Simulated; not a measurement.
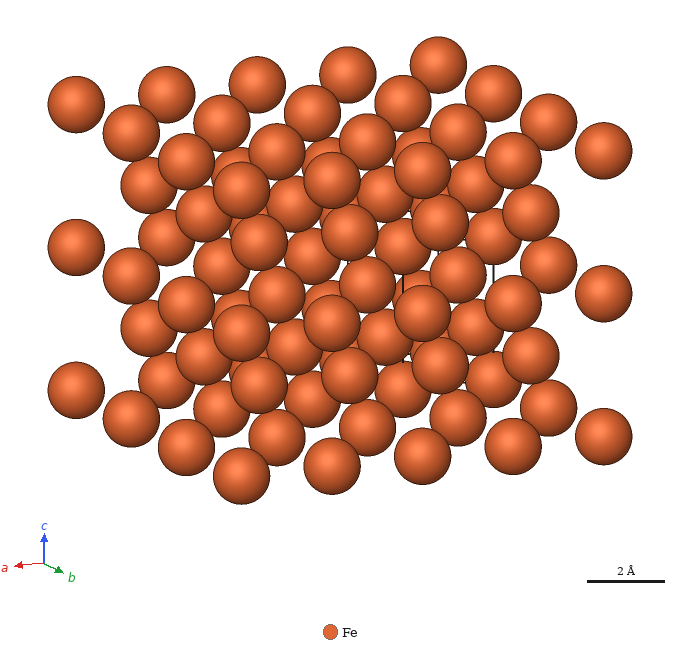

The structure as given in the input (spheres-only view of the cell of the calculation, repeated 4 × 3 × 2, seen at an oblique angle).

## Run report: Fe, single-point calculation

Fe (Im-3m, 2 atoms in the cell), computed with DFT, revPBE, all-electron LAPW, spin-polarised.

Figures and captions count atoms from 1; the log counts them from 0 in places.

## Output
```
LAPW: plane waves up to 9.113 Å⁻¹, error target 1.0e-3 eV per atom; small_component_spin mean_spin; Fe in spheres of 1.226 Å, 16 of its electrons in bands, Dirac shells [] (how accurate: hamiltonian.pseudopotentials.lapw.basis_error, Limitations)
scf.n_extra_bands = 32 over 16 filled bands (N_el = 32.0): the run solves 48 bands
Engine: dft, aarch64-unknown-linux-gnu
Pseudopotentials: kind: all_electron
Pseudopotential: Fe, LAPW, valence charge 16, lapw/all_electron/scalar/gaussian/Fe, Koelling and Harmon's equation, gaussian nucleus
Functional definition: revPBE
  parameter kappa = 1.245
  parameter beta = 0.06672455060314922
  exchange = pbe_x(kappa = kappa, mu = beta*pi^2/3)
  correlation = pbe_c(beta = beta)
Crystal: 2 atoms, lattice volume = 22.698 Å³
Basis set: ecut = 316.4392043929419 eV, 291 PW (Γ), exchange–correlation at level 2
Bands: 48, of which v1, the nominal top of the filled ones, is band 16 counted from 1 (15 counted from 0)
Symmetry: 16 space group operations
Space group: Im-3m (ITA 229), of the structure as read, at distance tolerance 2.8e-5 Å
Magnetic group: BNS 229.140 (UNI 1642), of the structure as read, at distance tolerance 2.8e-5 Å
k-points: 486 of 2890
Non-local potential: Fe, projectors of the file, none
Initial density: superposition of atomic densities (chi_scale 0.1, normalization cell)
Starting moments: Σ|m| = 5 μB on 2 of 2 sites
Initial wavefunctions: plane waves of lowest kinetic energy (no species holds an atomic orbital)
Functional: x = revpbe(κ = 1.245, μ = 0.2195149727645171), c = pbe(β = 0.06672455060314922)
iter 1 solved again at ethr=3.73e-5 eV; its pass at ethr=1.00e-1 eV (dr2=1.19e-2 eV) is discarded
SCF iter   1: F=—  HF=-69274.853030 eV  |F-HF|=—  |Δ(HF+E_count)|=         —  Δρ=1.49e-2 (↑1.13e-2 ↓1.49e-2)  dr2=1.20e-2  dr2_m=2.93e-2  M=4.495 μB ∫|m|=4.561 μB  β_m=0.30  ethr=3.73e-5  ⟨swp⟩=4.0  Hψ=343450  notcnv=0
Mixer restart at iter 1: flushing history
preconditioner: auto → none  [metal: Δε(μ)=0.002 eV  Ē_g=35.013 eV  σ=0.100 eV  W_gap=0.01  n_scr=6 (ndim 8)  ℏωp=31.2 eV  f_vac=0.000  D(μ)=1.90/eV (n_scr^D=22)  sad-step TF]
SCF iter   2: F=—  HF=-69274.940307 eV  |F-HF|=—  |Δ(HF+E_count)|=   8.73e-2  Δρ=1.06e-2 (↑7.63e-3 ↓1.06e-2)  dr2=4.40e-3  dr2_m=1.50e-2  M=4.505 μB ∫|m|=4.605 μB  β_m=0.45  ethr=3.73e-5  ⟨swp⟩=2.0  Hψ=98256  notcnv=0  defer=1
SCF iter   3: F=—  HF=-69275.020454 eV  |F-HF|=—  |Δ(HF+E_count)|=   8.01e-2  Δρ=6.66e-3 (↑5.08e-3 ↓6.66e-3)  dr2=1.75e-3  dr2_m=6.29e-3  M=4.433 μB ∫|m|=4.588 μB  β_m=0.66  ethr=1.38e-5  ⟨swp⟩=3.0  Hψ=110257  notcnv=0
iter 4 solved again at ethr=1.13e-7 eV; its pass at ethr=5.47e-6 eV (dr2=3.62e-5 eV) is discarded
SCF iter   4: F=—  HF=-69275.066481 eV  |F-HF|=—  |Δ(HF+E_count)|=   4.60e-2  Δρ=8.84e-4 (↑8.31e-4 ↓8.84e-4)  dr2=3.62e-5  dr2_m=1.37e-4  M=4.349 μB ∫|m|=4.591 μB  β_m=0.78  ethr=1.13e-7  ⟨swp⟩=2.0  Hψ=200925  notcnv=0
SCF iter   5: F=—  HF=-69275.068799 eV  |F-HF|=—  |Δ(HF+E_count)|=         —  Δρ=6.83e-5 (↑6.78e-5 ↓6.83e-5)  dr2=2.60e-7  dr2_m=8.17e-7  M=4.347 μB ∫|m|=4.598 μB  β_m=0.89  ethr=1.13e-7  ⟨swp⟩=3.0  Hψ=102578  notcnv=0
the basis was enlarged: its passes take 1.7 MiB over the memory plan, 4 of 4 planned eigensolver slots
SCF iter   6: F=—  HF=-69275.068879 eV  |F-HF|=—  |Δ(HF+E_count)|=   8.01e-5  Δρ=6.73e-5 (↑5.07e-5 ↓6.73e-5)  dr2=8.80e-8  dr2_m=7.04e-7  M=4.343 μB ∫|m|=4.595 μB  β_m=0.94  ethr=8.12e-10  ⟨swp⟩=3.0  Hψ=106244  notcnv=0
SCF iter   7: F=—  HF=-69275.068882 eV  |F-HF|=—  |Δ(HF+E_count)|=   2.69e-6  Δρ=6.41e-5 (↑6.41e-5 ↓3.47e-5)  dr2=1.79e-7  dr2_m=4.69e-7  M=4.340 μB ∫|m|=4.593 μB  β_m=0.97  ethr=2.75e-10  ⟨swp⟩=3.0  Hψ=105720  notcnv=0
SCF iter   8: F=—  HF=-69275.068884 eV  |F-HF|=—  |Δ(HF+E_count)|=   2.06e-6  Δρ=8.05e-6 (↑8.05e-6 ↓5.93e-6)  dr2=1.02e-9  dr2_m=9.94e-9  M=4.341 μB ∫|m|=4.593 μB  β_m=0.99  ethr=2.75e-10  ⟨swp⟩=2.7  Hψ=101280  notcnv=0
SCF iter   9: F=—  HF=-69275.068884 eV  |F-HF|=—  |Δ(HF+E_count)|=   1.08e-7  Δρ=1.50e-7 (↑1.34e-7 ↓1.50e-7)  dr2=1.26e-11  dr2_m=7.57e-13  M=4.341 μB ∫|m|=4.593 μB  β_m=0.93  ethr=3.18e-12  ⟨swp⟩=3.0  Hψ=104012  notcnv=0
SCF iter  10: F=-69275.068884 eV  HF=-69275.068884 eV  |F-HF|=4.37e-11  |Δ(HF+E_count)|=   2.46e-9  Δρ=1.03e-7 (↑1.03e-7 ↓9.48e-8)  dr2=1.91e-12  dr2_m=1.46e-12  M=4.341 μB ∫|m|=4.593 μB  ethr=1.91e-12 (applied; sched 1.00e-12)  ⟨swp⟩=2.0  Hψ=97863  notcnv=0
SCF 1 converged in 10 iterations: F = -69275.068884 eV  dr2 = 1.91e-12
```

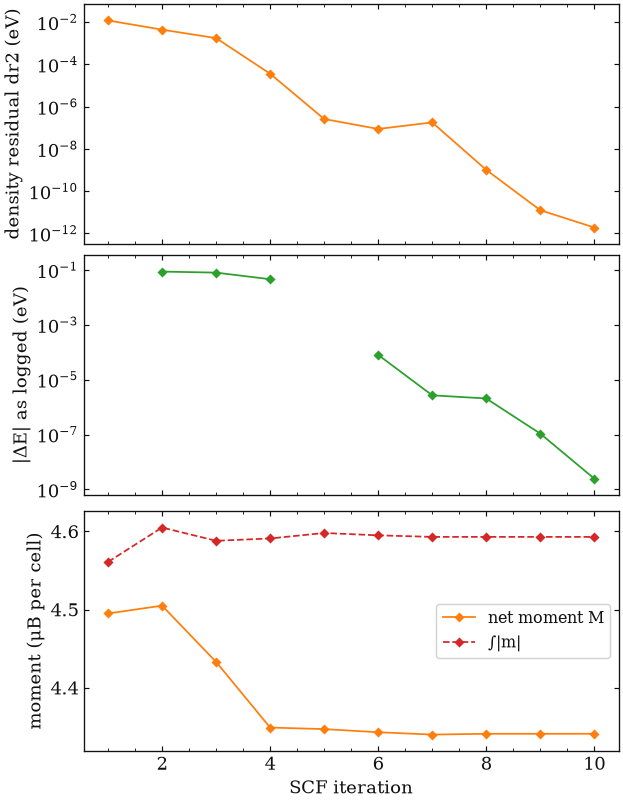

Convergence of the self-consistent field: density residual dr2, size of the energy change and magnetic moment against the SCF iteration. The residual comes down, with one marked jump up, by a factor of about 2, at step 7. The net moment goes from 4.5 to 4.3 μB per cell.

```
the search or the solves at the SCF's close seem to have found levels that the self-consistency loop had missed (the run counts 1). By its estimate they hold under 1e-12 electrons; where the run keeps them, the occupations were computed again with them
SCF converged after 10 iterations
Magnetization: 4.3411 μB (18.1705 up, 13.8295 down)
Absolute magnetization: 4.5934 μB (∫|ρ↑−ρ↓|)
Spin contamination: 0.0800 ħ² per cell (⟨S²⟩ above its minimum at these occupations)
Per-site moments (μB) at R_I (Å): [(2.229361359534698, 1.2260119372524323), (2.229361359534698, 1.2260119372524323)]
Free energy (F): -69275.068884 eV
Harris-Foulkes:  -69275.068884 eV  (|F-HF|=4.37e-11)
Internal energy: -69275.007103 eV  (E = F + TS)
E sigma→0 (E₀):  -69275.037994 eV
Entropy (-TS):   -0.061781 eV (-30.890 meV/atom)
Fermi energy:    18.779422 eV
--- Per-component energies (eV) ---
  E_band       = -416.807323
  E_kinetic    = 70230.980057
  E_xc         = -3052.525039
  E_electrostatic = -136453.462122  (all electrons and nuclei)
  E_smearing   = -0.061781  (= −TS)
  E_closure    = 0.000000  (closes the sum)
  E_atoms      = -69257.594394  (free atoms, spherical and without spin; not in F)
  Σ components = -69275.068884   (vs F -69275.068884, Δ=0.00e0)
  Basis errors (estimates in eV, not in F): energy 2.7e-4 per atom: plane waves 2.3e-4 (1.2e-4 summed), levels above the bands 6.8e-251, relativity 1.2e-8, radial functions 4.6e-5, core shells 5.7e-9; eigenvalues (radial functions only) 3.9e-5; not estimated: angular momenta, meshes, grids; target (lapw.basis_error) 1.0e-3; muffin-tin radii Fe 1.226 Å
--- Forces (eV/Å), atoms counted from 1 ---
  atom   1  Fe    -0.00000000     0.00000000     0.00000000
  atom   2  Fe     0.00000000     0.00000000    -0.00000000
  max |Σ_I F_I| component: 1.18e-30 eV/Å
--- Stress (GPa, compression-positive) ---
        4.205884      -0.029225       0.000000
       -0.029225       4.205884       0.000000
        0.000000       0.000000       4.194967
  P = ⅓ Tr σ = 4.2022 GPa (42.022 kbar)
--- Band table (eV; the first three rows and the last of 972) ---
  k-point 0 ↑: bands = ["-69.4154", "-69.3365", "-35.5739", "-35.2991", "-35.1614", "-35.1606", "-35.1598", "-35.1596", "10.2637", "13.8096", "15.3813", "16.4738", "16.4745", "16.4751", "17.6580", "17.6581", "17.7399", "17.8500", "19.1857", "19.2196", "26.1179", "36.8058", "38.8251", "42.1303", "43.1353", "43.1356", "43.1360", "45.9410", "48.6758", "48.6760", "50.8831", "50.8839", "50.8846", "51.6235", "51.6238", "51.6240", "52.3596", "57.2927", "58.7710", "64.8692", "67.2519", "68.5374", "69.4203", "72.6373", "72.8663", "75.8847", "77.1528", "78.4515"]
  k-point 1 ↑: bands = ["-69.4135", "-69.3385", "-35.5640", "-35.2957", "-35.1717", "-35.1640", "-35.1598", "-35.1596", "10.3677", "13.8077", "15.4062", "16.4463", "16.4723", "16.5298", "17.6289", "17.6603", "17.7091", "17.8426", "18.8321", "19.1051", "26.7030", "36.9306", "39.0078", "42.1438", "42.5199", "43.0162", "43.0885", "45.9204", "48.1880", "48.9512", "49.3934", "49.6667", "51.1297", "52.4128", "52.4921", "53.1489", "53.2224", "55.8349", "60.3272", "64.8886", "65.8253", "68.6498", "68.7190", "71.0566", "74.5195", "76.8468", "77.5615", "78.0286"]
  k-point 2 ↑: bands = ["-69.4079", "-69.3441", "-35.5352", "-35.2859", "-35.2015", "-35.1739", "-35.1598", "-35.1596", "10.6748", "13.7724", "15.4789", "16.3632", "16.4581", "16.6946", "17.5552", "17.5579", "17.6674", "17.8221", "18.0599", "18.8767", "28.1559", "37.2999", "39.5420", "40.9967", "42.1847", "42.5757", "42.9647", "45.8763", "47.6359", "47.6531", "48.0637", "50.1504", "51.8439", "52.5405", "53.9567", "54.2469", "55.0190", "55.2563", "62.4822", "63.3152", "64.8853", "66.9415", "68.6121", "69.2008", "74.0743", "76.9272", "77.7103", "78.3901"]
  k-point 485 ↓: bands = ["-66.6580", "-66.6580", "-32.9419", "-32.9419", "-32.7921", "-32.7921", "-32.7201", "-32.7201", "16.2184", "16.2184", "16.7904", "16.7904", "18.6915", "18.6915", "19.4788", "19.4788", "21.2190", "21.2190", "24.6280", "24.6280", "28.0532", "28.0532", "33.0848", "33.0848", "36.4642", "36.4642", "41.5726", "41.5726", "47.3773", "47.3773", "50.7484", "50.7484", "54.5566", "54.5566", "63.6573", "63.6573", "68.1843", "68.1843", "69.1397", "69.1397", "71.7980", "71.7980", "74.3021", "74.3021", "78.0375", "78.0375", "78.9506", "78.9506"]
```

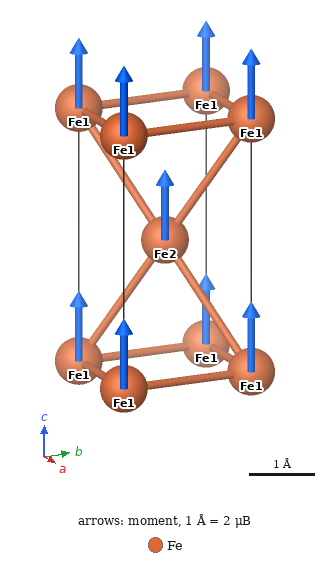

Magnetic moments of the sites as blue arrows (ball-and-stick view of the cell of the calculation, seen slightly off an axis; atoms are numbered from 1 in the order of the input); small moments hardly show. The run is collinear, so the axis drawn is arbitrary. Site moments: Fe1, Fe2 (2.23 μB). They are counted near the atoms and needn't add up to the moment of the cell.

This output came from the following input.

## Input
```yaml
crystal:
  lattice:
    - [-1.4156766651, 1.4156766651, 1.4156766651]
    - [1.4156766651, -1.4156766651, 1.4156766651]
    - [2.8313533302, 2.8313533302, 0.0]
  atoms:
    - { symbol: Fe, position: [0.0, 0.0, 0.0], spin: 2.5 }
    - { symbol: Fe, position: [0.5, 0.5, 0.5], spin: 2.5 }
magnetization:
  spin_polarized: true
kpoints:
  mp_grid: { grid: [17, 17, 10] }
scf:
  occupations: { method: fermi_dirac, width: 0.1 }
  n_extra_bands: 32
  convergence: { dr2_threshold: 1.0e-09 }
hamiltonian:
  xc: revpbe
  pseudopotentials: { kind: all_electron, lapw: { basis_error: 0.001 } }
output:
  forces: true
  stress: true
  eigenvalues: true
```

Run as:
```bash
dft run input.yaml --threads 4 --pin off --max-ram 12288MiB --backend cpu --events-out ev --progress --plain --runs-dir out
```

## Key numbers

- outcome: converged
- space group (tolerance 0.01 Å): Im-3m (229)
- electrons in bands (core shells apart): 32
- free energy: −69275.0689 eV
- Fermi energy: 18.779 eV
- net moment of the cell: 4.34 μB
- integrated absolute moment: 4.59 μB
- pressure: 4.20 GPa
- largest force (length of the vector): under 0.001 eV/Å
- hardware: 4 threads of Arm Neoverse V1, 24 GiB of memory available, shared host
- wall time: 2 min (CPU time 7.7 min)
- peak memory: 2.8 GiB

## Notes

Settings chosen away from the usual ones: scf.n_extra_bands = 32, scf.convergence.dr2_threshold = 1e-09, hamiltonian.xc = "revpbe".
